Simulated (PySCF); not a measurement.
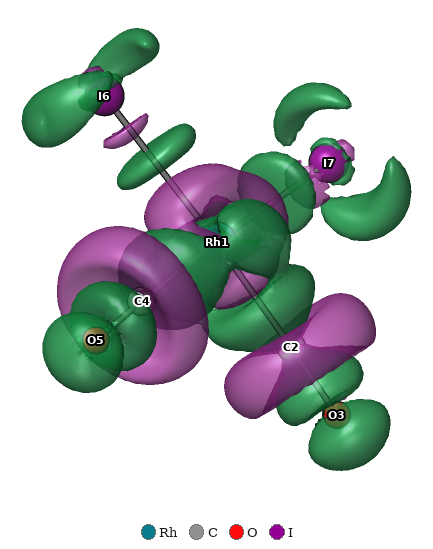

Figure. Cis-[Rh(CO)2I2]- (C2I2O2Rh, charge −1). Deformation density (molecule less spherical, spin-averaged free atoms at the same positions), surfaces at ±0.04 e/Å³; green: gain, purple: loss.

PySCF calculation, ωB97X/def2-SVPD, gas phase; geometry: GFN2-xTB. Core potentials replace the inner electrons of I and Rh; spin–orbit coupling isn't included. This is a single-reference result, which may miss multireference character in this system. No frequency check shows the geometry to be a minimum. GFN2-xTB bond lengths at metals and heavier atoms can be off by up to 0.1 Å and shapes distorted, which carries into these values.

Question: Describe the bonding that the map shows.

Answer: C2–O3 and C4–O5: +0.80 e/Å³ at the bond critical point (bond length 1.16 Å). Rh1–C2 and Rh1–C4: +0.06 e/Å³ at the bond critical point (bond length 1.83 Å); up to 0.6 Å beside the axis the gain reaches +0.39 e/Å³. Rh1–I7 and Rh1–I6: +0.01 e/Å³ at the bond critical point (bond length 2.61 Å). In all, 2.5 electrons gather in the regions of gain relative to the promolecule of neutral atoms (this includes the anion's extra charge). A small or negative value marks a very polar bond, one between electron-rich atoms, whose free-atom densities already overlap strongly, a long bond to a heavier atom, or a closed-shell contact such as a hydrogen bond.

Question: Where do the Hirshfeld charges lie?

Answer: The highest Hirshfeld charge is on Rh1 (+0.25 e), the lowest on I6 and I7 (−0.50 e).

The PySCF run behind this (7 atoms in its input) took 54 s of wall time on one thread of Intel Xeon. The host was shared with other jobs, which can slow a run.
